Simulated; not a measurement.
# Single-point calculation, with input and output: Be

System: Be (2 atoms in the cell).
Method: DFT r2SCAN, scalar-relativistic, plane waves, PAW, no spin polarisation.

The structure was built on a prototype by a generator; it need not be a known phase. Figures and captions count atoms from 1; the log counts them from 0 in places.

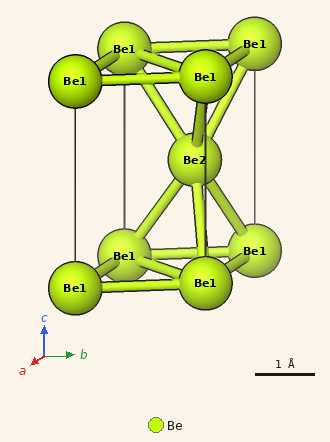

Fig. 1: The structure as given in the input (ball-and-stick view of the cell of the calculation, seen slightly off an axis; atoms are numbered from 1 in the order of the input).

The input:
```yaml
crystal:
  lattice:
    - [2.254748, 0.0, 0.0]
    - [-1.127374, 1.952669, 0.0]
    - [0.0, 0.0, 3.681989]
  atoms:
    - { symbol: Be, position: [0.0, 0.0, 0.0] }
    - { symbol: Be, position: [0.33333333, 0.66666667, 0.5] }
basis:
  ecutwfc: 500
kpoints:
  mp_grid: { grid: [9, 9, 6] }
hamiltonian:
  xc: r2scan
scf:
  occupations: { method: gaussian, width: 0.1 }
output:
  forces: true
  stress: true
  eigenvalues: true
```

Command:
```bash
dft run input.yaml --threads 1 --pin off --max-ram 2560MiB --backend cpu --events-out ev --progress --plain --runs-dir out
```

What the program printed:
```
Engine: dft, x86_64-unknown-linux-gnu
Pseudopotentials: kind: paw
Pseudopotential: Be, paw, valence charge 2, recommended cutoff 500 eV (meta_gga), Be.paw
Functional definition: r2SCAN
  parameter k0 = 0.174
  parameter k1 = 0.065
  parameter a1 = 4.9479
  exchange = r2scan_x(k0 = k0, k1 = k1, a1 = a1)
  correlation = r2scan_c
Crystal: 2 atoms, lattice volume = 16.211 Å³
Basis set: ecut = 500 eV, 391 PW (Γ), exchange–correlation on 72×72×108 points (64 copies of the dense FFT grid, shifted against one another)
Bands: 6, of which v1, the nominal top of the filled ones, is band 2 counted from 1 (1 counted from 0)
Symmetry: 24 space group operations
Space group: P63/mmc (ITA 194), of the structure as read, at distance tolerance 2.5e-5 Å
k-points: 48 of 486
Non-local potential: Be, projectors of the file, l = 0: 2, l = 1: 2, l = 2: 1
PAW form: soft (Blöchl's): semilocal exchange-correlation on the pseudo side does not see the compensation charge
PAW frozen core: Be, regenerated for the run's functional (the file was generated under x = pbe(κ = 0.804, μ = 0.2195149727645171), c = pbe(β = 0.06672455060314922))
PAW one-centre angular grid: Be, 302 points (default); XC on 255 of its mesh's 2635 points in the sphere
Initial density: superposition of atomic densities (neutral atoms: chi_scale 0, normalization atom), corrected by the library's trained network
Initial wavefunctions: pseudopotential atomic-orbital guess
Functional: x = r2scan, c = r2scan; τ floored in thin density (d = 2e-4 eV/Å³)
SCF iter   1: F=—  HF=-186.651496 eV  |F-HF|=—  |Δ(HF+E_count)|=         —  Δρ=3.80e-3  dr2=1.77e-3  dr2_τ=5.48e-2  ethr=1.77e-3  ⟨swp⟩=5.5  Hψ=2635  notcnv=0
preconditioner: auto → none  [insulator: Δε(μ)=0.716 eV  Ē_g=13.579 eV  σ=0.100 eV  W_gap=0.67  n_scr=2 (ndim 8)  ℏωp=18.4 eV  f_vac=0.000  D(μ)=0.26/eV (n_scr^D=2)  ε∞_Penn≈2.8]
SCF iter   2: F=—  HF=-186.662903 eV  |F-HF|=—  |Δ(HF+E_count)|=   1.14e-2  Δρ=2.97e-3  dr2=1.11e-3  dr2_τ=4.07e-6  ethr=4.43e-5  ⟨swp⟩=2.0  Hψ=959  notcnv=0  defer=1
SCF iter   3: F=—  HF=-186.662849 eV  |F-HF|=—  |Δ(HF+E_count)|=   5.42e-5  Δρ=1.04e-3  dr2=1.40e-4  dr2_τ=8.50e-6  ethr=2.76e-5  ⟨swp⟩=1.0  Hψ=287  notcnv=0  defer=1
SCF iter   4: F=—  HF=-186.662836 eV  |F-HF|=—  |Δ(HF+E_count)|=   1.31e-5  Δρ=5.59e-4  dr2=4.02e-5  dr2_τ=3.88e-7  ethr=3.51e-6  ⟨swp⟩=1.0  Hψ=287  notcnv=0  defer=1
SCF iter   5: F=—  HF=-186.662829 eV  |F-HF|=—  |Δ(HF+E_count)|=   7.10e-6  Δρ=1.54e-5  dr2=3.13e-8  dr2_τ=5.94e-10  ethr=1.00e-6  ⟨swp⟩=1.0  Hψ=287  notcnv=0  defer=1
SCF iter   6: F=-186.662829 eV  HF=-186.662829 eV  |F-HF|=4.95e-12  |Δ(HF+E_count)|=   9.29e-9  Δρ=2.02e-6  dr2=4.08e-10  dr2_τ=1.88e-11  ethr=7.84e-10  ⟨swp⟩=2.0  Hψ=895  notcnv=0
SCF 1 converged in 6 iterations: F = -186.662829 eV  dr2 = 4.08e-10
  greatest PAW one-centre occupation: 0.357 electrons in one spin orbital (limit 2), on the Be atom at site 1 (counted from 0), in its partial waves of l = 0
```

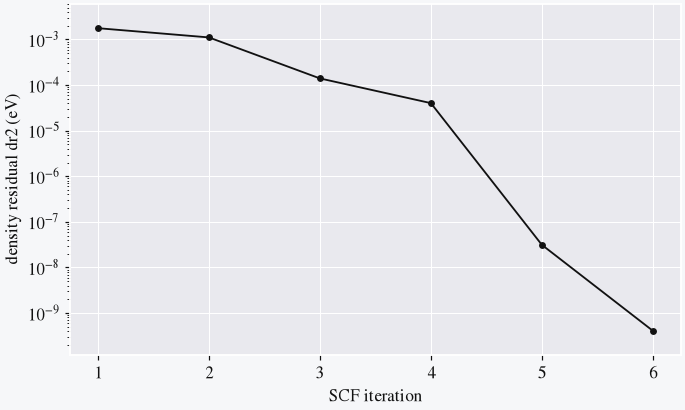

Fig. 2: Convergence of the self-consistent field: density residual dr2 against the SCF iteration. The residual falls at every step.

```
SCF converged after 6 iterations
Free energy (F): -186.662829 eV
Harris-Foulkes:  -186.662829 eV  (|F-HF|=4.95e-12)
Internal energy: -186.661535 eV  (E = F + TS)
E sigma→0 (E₀):  -186.662182 eV
Entropy (-TS):   -0.001293 eV (-0.647 meV/atom)
Fermi energy:    7.630951 eV
--- Per-component energies (eV) ---
  E_band       = 10.558059
  E_kinetic    = 41.159068
  E_local      = 6.166561  (includes V_loc(G=0)·N_el)
  E_nonlocal   = 8.273476
  E_hartree    = 0.081128
  E_xc         = -37.737623
  E_vxc        = -44.346633  (∫ρ·V_xc dr)
  E_paw        = -121.765316  (= ΣΔE_a)
  E_vpaw       = -2.605780  (= ΣTr[D̂ρ^β])
  E_aug_tail   = -0.000001  (compensation charges beyond the density's cutoff)
  E_vtau       = 1.749104  (kinetic-family band-sum trace: ∫τ·v_τ [+ j·A + Jᵃ·Aᵃ] dr)
  E_ewald      = -82.814773
  E_core_change = -0.024054  (= ΣΔE_core)
  E_smearing   = -0.001293  (= −TS)
  E_closure    = 0.000000  (closes the sum)
  Σ components = -186.662829   (vs F -186.662829, Δ=0.00e0)
--- Forces (eV/Å), atoms counted from 1 ---
  atom   1  Be     0.00000000    -0.00000000     0.00000000
  atom   2  Be     0.00000000     0.00000000     0.00000000
  max |Σ_I F_I| component: 3.70e-17 eV/Å
--- Stress (GPa, compression-positive) ---
        2.224294       0.000000       0.000000
       -0.000000       2.224294       0.000000
        0.000000       0.000000     -14.162508
  P = ⅓ Tr σ = -3.2380 GPa (-32.380 kbar)
--- Band table (eV; the first three rows and the last of 48) ---
  k-point 0: bands = ["-4.0959", "2.9963", "8.3365", "25.8136", "25.8136", "28.6129"]
  k-point 1: bands = ["-3.8495", "1.7548", "10.1356", "26.0261", "26.0261", "27.1802"]
  k-point 2: bands = ["-3.1109", "-0.2085", "13.7509", "22.7907", "26.6188", "26.6188"]
  k-point 47: bands = ["7.0540", "7.0540", "8.3811", "8.3811", "14.6425", "14.6425"]
```

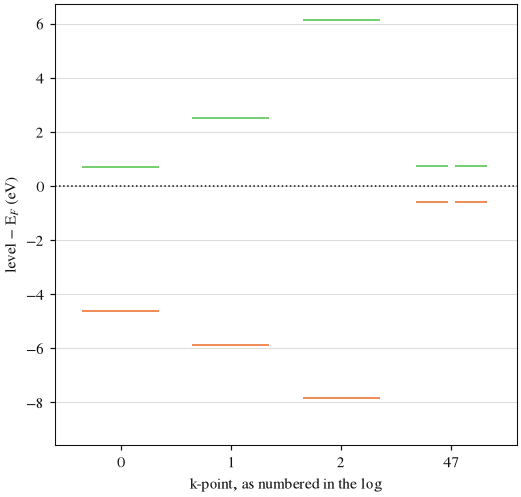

Fig. 3: Kohn–Sham levels near the Fermi level (dotted) at the few k-points that the log prints; levels within 0.02 eV of each other stand side by side. The system is metallic on the full mesh.

Summary:

| quantity | value |
| --- | --- |
| outcome | converged |
| space group (tolerance 0.01 Å) | P6₃/mmc (194) |
| electrons treated | 4 |
| free energy | −186.6628 eV |
| Fermi energy | 7.631 eV |
| gap on the k-point mesh | none (metallic) |
| pressure | −3.24 GPa |
| largest force (length of the vector) | under 0.001 eV/Å |
| hardware | 1 thread of AMD EPYC (Zen 3), 64 GiB of memory available, shared host |
| wall time | 1.2 s |
| peak memory | 0.4 GiB |
